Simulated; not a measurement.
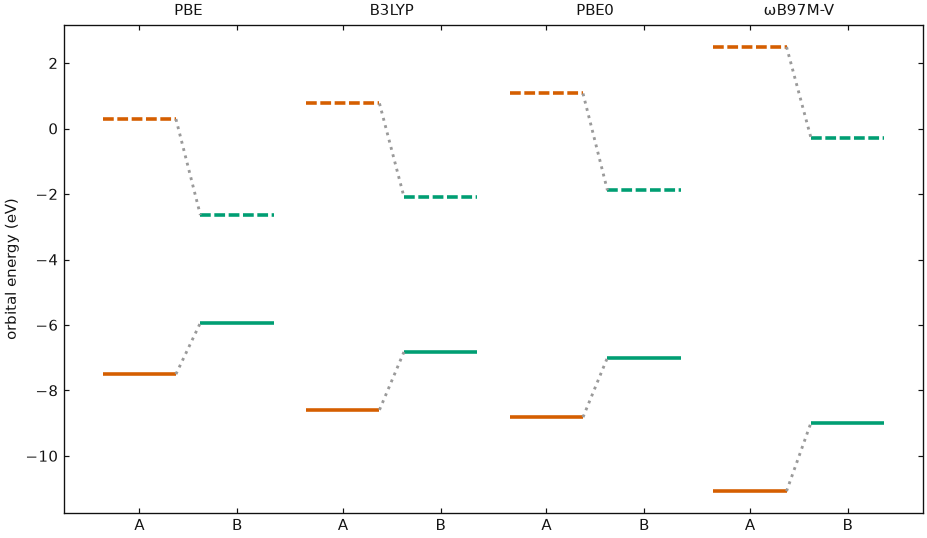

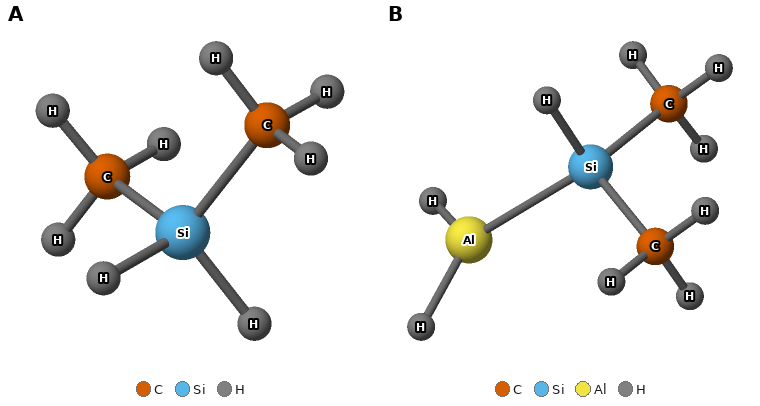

One change: A, C₂H₈Si (SMILES C[SiH2]C), becomes B, C₂H₉AlSi (SMILES C[SiH](C)[AlH2]). H on Si is replaced by AlH₂. HOMO (solid) and LUMO (dashed) computed in def2-TZVPP at PBE0-D4/def2-TZVP geometries, both minima by their frequencies, gas phase. Empty levels above zero depend strongly on the basis.

> What does the change do to HOMO and LUMO?

PBE: the HOMO rises by 1.57 eV, the LUMO falls by 2.93 eV, and the separation goes from 7.79 to 3.29 eV. B3LYP: the HOMO rises by 1.77 eV, the LUMO falls by 2.85 eV, and the separation goes from 9.36 to 4.75 eV. PBE0: the HOMO rises by 1.82 eV, the LUMO falls by 2.96 eV, and the separation goes from 9.89 to 5.11 eV. ωB97M-V: the HOMO rises by 2.09 eV, the LUMO falls by 2.78 eV, and the separation goes from 13.57 to 8.70 eV.

> Do the functionals agree on the effect?

They agree on the direction for both levels; the HOMO shift lies between 1.57 and 2.09 eV and the LUMO shift between −2.96 and −2.78 eV, while the separations themselves differ by up to 5.8 eV between functionals.
